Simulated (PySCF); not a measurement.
**Geometry relaxation, with input and output: CH4GeO (part 1 of 2)**

- system: CH4GeO, SMILES C[O][GeH]
- method: BLYP/cc-pVDZ, RKS (PySCF 2.14.0)

The geometry comes from this level: PBE0-D4/def2-TZVP. Figures and captions count atoms from 1; the log counts them from 0 in places.

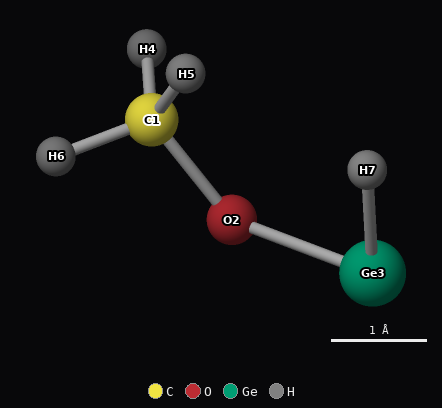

The input geometry (ball-and-stick view, seen at a tilt; atoms are numbered from 1 in the order of the input). Sticks mark near contacts. Bond lengths as drawn: C–H 1.09 to 1.10 Å, C–O 1.41 Å, Ge–H 1.62 Å and Ge–O 1.77 Å.

**Input file (calc.py)**
```python
from pyscf import gto, dft
from pyscf.geomopt.geometric_solver import kernel as optimise

mol = gto.Mole()
mol.atom = '''
C   -0.420700   0.662700  -0.094800
O   -0.623500  -0.712400  -0.309800
Ge   0.521900  -2.037000  -0.026500
H   -0.553400   1.202400  -1.037400
H    0.582400   0.869000   0.296300
H   -1.163900   1.033500   0.617600
H    1.718500  -1.086300   0.509000
'''
mol.spin = 0
mol.verbose = 3
mol.max_memory = 1860
mol.basis = 'cc-pvdz'
mol.build()

myscf = dft.RKS(mol)
myscf.xc = 'blyp'
myscf = myscf.density_fit(auxbasis='def2-universal-jkfit')
myscf.conv_tol = 1e-10
myscf.grids.level = 4
converged, mol_eq = optimise(myscf, maxsteps=60, convergence_set='GAU_TIGHT')
print('converged:', converged)
print(mol_eq.tostring())

myscf.reset(mol_eq)
mol = mol_eq
myscf.kernel()
if not myscf.converged:
    myscf = myscf.newton().run(myscf.mo_coeff, myscf.mo_occ)
e_final = myscf.e_tot
print(f'total energy: {e_final:.8f} hartree')
```

Launched with:
```bash
OMP_NUM_THREADS=1 python calc.py
```

**The program's output**
```
#|     Arguments passed to driver run_optimizer():      |#
convergence_set           GAU_TIGHT
customengine              <pyscf.geomopt.geometric_solver.PySCFEngine object>
maxiter                   60
----------------------------------------------------------
Custom engine selected.
Bonds will be generated from interatomic distances less than 1.20 times sum of covalent radii
21 internal coordinates being used (instead of 21 Cartesians)
Internal coordinate system (atoms numbered from 1):
Distance 1-2
Distance 1-4
Distance 1-5
Distance 1-6
Distance 2-3
Distance 3-7
Angle 2-1-4
Angle 2-1-5
Angle 2-1-6
Angle 4-1-5
Angle 4-1-6
Angle 5-1-6
Angle 1-2-3
Angle 2-3-7
Dihedral 4-1-2-3
Dihedral 5-1-2-3
Dihedral 6-1-2-3
Dihedral 1-2-3-7
Translation-X 1-7
Translation-Y 1-7
Translation-Z 1-7
Rotation-A 1-7
Rotation-B 1-7
Rotation-C 1-7
<class 'geometric.internal.Distance'> : 6
<class 'geometric.internal.Angle'> : 8
<class 'geometric.internal.Dihedral'> : 4
<class 'geometric.internal.TranslationX'> : 1
<class 'geometric.internal.TranslationY'> : 1
<class 'geometric.internal.TranslationZ'> : 1
<class 'geometric.internal.RotationA'> : 1
<class 'geometric.internal.RotationB'> : 1
<class 'geometric.internal.RotationC'> : 1
> ===== Optimization Info: ====
> Job type: Energy minimization
> Maximum number of optimization cycles: 60
> Initial / maximum trust radius (Angstrom): 0.100 / 0.300
> Convergence Criteria:
> Will converge when all 5 criteria are reached:
>  |Delta-E| < 1.00e-06
>  RMS-Grad  < 1.00e-05
>  Max-Grad  < 1.50e-05
>  RMS-Disp  < 4.00e-05
>  Max-Disp  < 6.00e-05
> === End Optimization Info ===

Geometry optimization cycle 1
Cartesian coordinates (Angstrom)
 Atom        New coordinates             dX        dY        dZ
   C  -0.420700   0.662700  -0.094800    0.000000  0.000000  0.000000
   O  -0.623500  -0.712400  -0.309800    0.000000  0.000000  0.000000
  Ge   0.521900  -2.037000  -0.026500    0.000000  0.000000  0.000000
   H  -0.553400   1.202400  -1.037400    0.000000  0.000000  0.000000
   H   0.582400   0.869000   0.296300    0.000000  0.000000  0.000000
   H  -1.163900   1.033500   0.617600    0.000000  0.000000 -0.000000
   H   1.718500  -1.086300   0.509000    0.000000  0.000000  0.000000

WARN: Mole.unit (angstrom) is changed to Bohr

converged SCF energy = -2192.71216978819
--------------- DFRKS_Scanner gradients ---------------
         x                y                z
0 C    -0.0016636847    -0.0058540474    -0.0012288174
1 O     0.0186394999    -0.0004503519     0.0067928777
2 Ge    -0.0106501193     0.0244879849    -0.0013881197
3 H     0.0018813238    -0.0063489380     0.0097945246
4 H    -0.0101852362    -0.0034449216    -0.0040955120
5 H     0.0081588441    -0.0046155209    -0.0072136410
6 H    -0.0061912438    -0.0037912391    -0.0026587646
----------------------------------------------
cycle 1: E = -2192.71216979  dE = -2192.71  norm(grad) = 0.040239
Step    0 : Gradient = 1.521e-02/2.674e-02 (rms/max) Energy = -2192.7121697882
Hessian Eigenvalues: 2.30000e-02 2.30000e-02 5.00000e-02 ... 3.43262e-01 3.43277e-01 4.45595e-01

Geometry optimization cycle 2
Cartesian coordinates (Angstrom)
 Atom        New coordinates             dX        dY        dZ
   C  -0.434251   0.686304  -0.097474   -0.013551  0.023604 -0.002674
   O  -0.626412  -0.715318  -0.311464   -0.002912 -0.002918 -0.001664
  Ge   0.537010  -2.091495  -0.026924    0.015110 -0.054495 -0.000424
   H  -0.579915   1.231281  -1.056270   -0.026515  0.028881 -0.018870
   H   0.579113   0.922840   0.300099   -0.003287  0.053840  0.003799
   H  -1.197730   1.059942   0.620158   -0.033830  0.026442  0.002558
   H   1.784272  -1.160393   0.526086    0.065772 -0.074093  0.017086
converged SCF energy = -2192.71485092329
--------------- DFRKS_Scanner gradients ---------------
         x                y                z
0 C    -0.0018098126    -0.0025490485    -0.0009337376
1 O     0.0029970221    -0.0000174480     0.0011247082
2 Ge    -0.0015324913     0.0011637281    -0.0004522905
3 H     0.0000924107     0.0006229197     0.0004093441
4 H    -0.0000264548     0.0003936174     0.0000331892
5 H     0.0002884727     0.0006822657    -0.0001354750
6 H    -0.0000256610    -0.0003082037    -0.0000382050
----------------------------------------------
cycle 2: E = -2192.71485092  dE = -0.00268114  norm(grad) = 0.0051171
Step    1 : Displace = 5.443e-02/1.006e-01 (rms/max) Trust = 1.000e-01 (=) Grad = 1.934e-03/3.263e-03 (rms/max) E (change) = -2192.7148509233 (-2.681e-03) Quality = 0.993
Hessian Eigenvalues: 2.29999e-02 2.30000e-02 4.99998e-02 ... 3.43269e-01 3.46436e-01 4.40364e-01

Geometry optimization cycle 3
Cartesian coordinates (Angstrom)
 Atom        New coordinates             dX        dY        dZ
   C  -0.431478   0.685603  -0.096717    0.002773 -0.000701  0.000758
   O  -0.633973  -0.715672  -0.314665   -0.007561 -0.000355 -0.003201
  Ge   0.537590  -2.089458  -0.026539    0.000581  0.002037  0.000384
   H  -0.575717   1.229048  -1.056985    0.004198 -0.002233 -0.000715
   H   0.584162   0.912880   0.300787    0.005049 -0.009960  0.000688
   H  -1.194745   1.057147   0.622744    0.002985 -0.002795  0.002587
   H   1.777513  -1.145445   0.525011   -0.006759  0.014948 -0.001075
converged SCF energy = -2192.71490373497
--------------- DFRKS_Scanner gradients ---------------
         x                y                z
0 C    -0.0008476152    -0.0015084884    -0.0004702399
1 O     0.0013287860     0.0009017901     0.0005980031
2 Ge    -0.0007670731    -0.0000173785    -0.0002870734
3 H    -0.0000045448     0.0001776316    -0.0001587203
4 H     0.0002716573     0.0002083808     0.0001246709
5 H    -0.0001207600     0.0001489946     0.0001458118
6 H     0.0001241203     0.0000746179     0.0000525719
----------------------------------------------
cycle 3: E = -2192.71490373  dE = -5.28117e-05  norm(grad) = 0.00266346
Step    2 : Displace = 8.639e-03/1.638e-02 (rms/max) Trust = 1.414e-01 (+) Grad = 1.007e-03/1.793e-03 (rms/max) E (change) = -2192.7149037350 (-5.281e-05) Quality = 1.396
Hessian Eigenvalues: 2.29919e-02 2.30013e-02 4.99705e-02 ... 3.43269e-01 3.50239e-01 4.40992e-01

Geometry optimization cycle 4
Cartesian coordinates (Angstrom)
 Atom        New coordinates             dX        dY        dZ
   C  -0.429736   0.684220  -0.096540    0.001742 -0.001383  0.000176
   O  -0.641518  -0.717808  -0.318254   -0.007544 -0.002136 -0.003589
  Ge   0.539645  -2.086013  -0.025794    0.002054  0.003445  0.000746
   H  -0.571769   1.229156  -1.055887    0.003948  0.000108  0.001098
   H   0.587492   0.901961   0.300332    0.003331 -0.010919 -0.000455
   H  -1.190534   1.056814   0.624451    0.004212 -0.000333  0.001707
   H   1.771884  -1.132289   0.524612   -0.005629  0.013157 -0.000399
converged SCF energy = -2192.71492138215
--------------- DFRKS_Scanner gradients ---------------
         x                y                z
0 C    -0.0001464455    -0.0003017913    -0.0000894991
1 O     0.0000081242     0.0005337641     0.0000740979
2 Ge     0.0000094637    -0.0002919009    -0.0000318431
3 H     0.0000036549    -0.0000149894    -0.0001060654
4 H     0.0001148767    -0.0000014020     0.0000434066
5 H    -0.0000672454    -0.0000337784     0.0000772949
6 H     0.0000648137     0.0000928796     0.0000346366
----------------------------------------------
cycle 4: E = -2192.71492138  dE = -1.76472e-05  norm(grad) = 0.00074131
Step    3 : Displace = 8.174e-03/1.419e-02 (rms/max) Trust = 2.000e-01 (+) Grad = 2.802e-04/5.389e-04 (rms/max) E (change) = -2192.7149213821 (-1.765e-05) Quality = 1.094
Hessian Eigenvalues: 2.29770e-02 2.30022e-02 4.98801e-02 ... 3.43269e-01 3.47286e-01 4.31156e-01

Geometry optimization cycle 5
Cartesian coordinates (Angstrom)
 Atom        New coordinates             dX        dY        dZ
   C  -0.429444   0.684241  -0.096555    0.000293  0.000020 -0.000014
   O  -0.641982  -0.718182  -0.318726   -0.000464 -0.000373 -0.000472
  Ge   0.539994  -2.085290  -0.025655    0.000350  0.000723  0.000139
   H  -0.571386   1.229614  -1.055512    0.000383  0.000459  0.000375
   H   0.587709   0.901423   0.300228    0.000217 -0.000538 -0.000104
   H  -1.189932   1.057168   0.624387    0.000602  0.000354 -0.000064
   H   1.771611  -1.131483   0.524556   -0.000273  0.000806 -0.000057
converged SCF energy = -2192.71492198635
--------------- DFRKS_Scanner gradients ---------------
         x                y                z
0 C    -0.0000211117    -0.0001114321    -0.0000210934
1 O    -0.0000541487     0.0001570160     0.0000075125
2 Ge     0.0000418465    -0.0000862378     0.0000041435
3 H     0.0000038348    -0.0000026871    -0.0000167860
4 H     0.0000189802     0.0000134741     0.0000099883
5 H    -0.0000097148    -0.0000044551     0.0000135345
6 H     0.0000079046     0.0000167668     0.0000043979
----------------------------------------------
cycle 5: E = -2192.71492199  dE = -6.04208e-07  norm(grad) = 0.000227511
Step    4 : Displace = 6.427e-04/9.527e-04 (rms/max) Trust = 2.828e-01 (+) Grad = 8.599e-05/1.663e-04 (rms/max) E (change) = -2192.7149219864 (-6.042e-07) Quality = 1.220
Hessian Eigenvalues: 2.27923e-02 2.30163e-02 4.83081e-02 ... 3.43267e-01 3.43592e-01 3.95651e-01

Geometry optimization cycle 6
Cartesian coordinates (Angstrom)
 Atom        New coordinates             dX        dY        dZ
   C  -0.429247   0.684545  -0.096595    0.000197  0.000305 -0.000040
   O  -0.641764  -0.718028  -0.318895    0.000217  0.000154 -0.000169
  Ge   0.540127  -2.084937  -0.025740    0.000133  0.000352 -0.000086
   H  -0.571332   1.230025  -1.055436    0.000053  0.000410  0.000077
   H   0.587915   0.901589   0.300080    0.000206  0.000166 -0.000149
   H  -1.189654   1.057414   0.624417    0.000278  0.000246  0.000030
   H   1.771717  -1.131439   0.524726    0.000106  0.000044  0.000170
converged SCF energy = -2192.7149220356
--------------- DFRKS_Scanner gradients ---------------
         x                y                z
0 C     0.0000005227    -0.0000387353    -0.0000066063
1 O    -0.0000204302     0.0000208073     0.0000067884
2 Ge     0.0000184363    -0.0000032832     0.0000033737
3 H     0.0000006235     0.0000029260     0.0000023901
4 H    -0.0000049957     0.0000036178    -0.0000003707
5 H    -0.0000000190     0.0000038871    -0.0000014343
6 H    -0.0000065478    -0.0000067980    -0.0000024696
----------------------------------------------
cycle 6: E = -2192.71492204  dE = -4.92482e-08  norm(grad) = 5.44795e-05
Step    5 : Displace = 1.662e-04/2.281e-04 (rms/max) Trust = 3.000e-01 (+) Grad = 2.059e-05/3.930e-05 (rms/max) E (change) = -2192.7149220356 (-4.925e-08) Quality = 1.043
Hessian Eigenvalues: 2.05083e-02 2.30720e-02 3.69505e-02 ... 3.43250e-01 3.44164e-01 3.82892e-01

Geometry optimization cycle 7
Cartesian coordinates (Angstrom)
 Atom        New coordinates             dX        dY        dZ
   C  -0.428991   0.684930  -0.096625    0.000255  0.000385 -0.000030
   O  -0.641473  -0.717701  -0.319070    0.000291  0.000327 -0.000175
  Ge   0.540225  -2.084643  -0.025824    0.000099  0.000294 -0.000083
   H  -0.571183   1.230452  -1.055412    0.000150  0.000428  0.000023
   H   0.588189   0.901895   0.300004    0.000274  0.000307 -0.000076
   H  -1.189383   1.057658   0.624460    0.000271  0.000244  0.000043
   H   1.771871  -1.131310   0.524820    0.000154  0.000129  0.000094
converged SCF energy = -2192.71492204038
--------------- DFRKS_Scanner gradients ---------------
         x                y                z
0 C     0.0000066952     0.0000041278     0.0000013429
1 O    -0.0000011115    -0.0000316255     0.0000062131
2 Ge    -0.0000011393     0.0000180089    -0.0000003416
3 H    -0.0000020987     0.0000001138     0.0000045411
4 H    -0.0000085770    -0.0000021421    -0.0000023304
5 H    -0.0000000021     0.0000022537    -0.0000047596
6 H    -0.0000062700    -0.0000082904    -0.0000029699
----------------------------------------------
cycle 7: E = -2192.71492204  dE = -4.7753e-09  norm(grad) = 4.10199e-05
Step    6 : Displace = 1.160e-04/1.533e-04 (rms/max) Trust = 3.000e-01 (=) Grad = 1.550e-05/3.225e-05 (rms/max) E (change) = -2192.7149220404 (-4.775e-09) Quality = 0.351
Hessian Eigenvalues: 8.07117e-03 2.31552e-02 2.78209e-02 ... 3.43263e-01 3.51044e-01 4.78441e-01

Geometry optimization cycle 8
Cartesian coordinates (Angstrom)
 Atom        New coordinates             dX        dY        dZ
   C  -0.428298   0.685928  -0.096720    0.000693  0.000998 -0.000096
   O  -0.640741  -0.716746  -0.319543    0.000732  0.000955 -0.000473
  Ge   0.540539  -2.083874  -0.026095    0.000314  0.000769 -0.000271
   H  -0.570748   1.231608  -1.055361    0.000435  0.001155  0.000051
   H   0.588959   0.902720   0.299766    0.000770  0.000825 -0.000238
   H  -1.188597   1.058316   0.624618    0.000787  0.000658  0.000158
   H   1.772247  -1.130889   0.525130    0.000376  0.000422  0.000310
converged SCF energy = -2192.71492203096
--------------- DFRKS_Scanner gradients ---------------
         x                y                z
0 C     0.0000106025     0.0000689965     0.0000102545
1 O     0.0000231682    -0.0000894890     0.0000063249
2 Ge    -0.0000284115     0.0000345740    -0.0000069043
3 H    -0.0000055469    -0.0000078178     0.0000047147
4 H    -0.0000098719    -0.0000123180    -0.0000044228
5 H    -0.0000011663    -0.0000054047    -0.0000071529
6 H    -0.0000015087    -0.0000060228    -0.0000010583
----------------------------------------------
cycle 8: E = -2192.71492203  dE = 9.42191e-09  norm(grad) = 0.000126955
Step    7 : Displace = 3.124e-04/4.150e-04 (rms/max) Trust = 3.000e-01 (=) Grad = 4.798e-05/9.266e-05 (rms/max) E (change) = -2192.7149220310 (+9.422e-09) Quality = -0.381
Hessian Eigenvalues: 3.01327e-03 2.31623e-02 2.67936e-02 ... 3.43265e-01 3.50265e-01 5.74192e-01
```

Time and hardware: the PySCF run behind this (7 atoms in its input) took 2.2 min of wall time on one thread of Arm Neoverse V1. The host was shared with other jobs, which can slow a run.
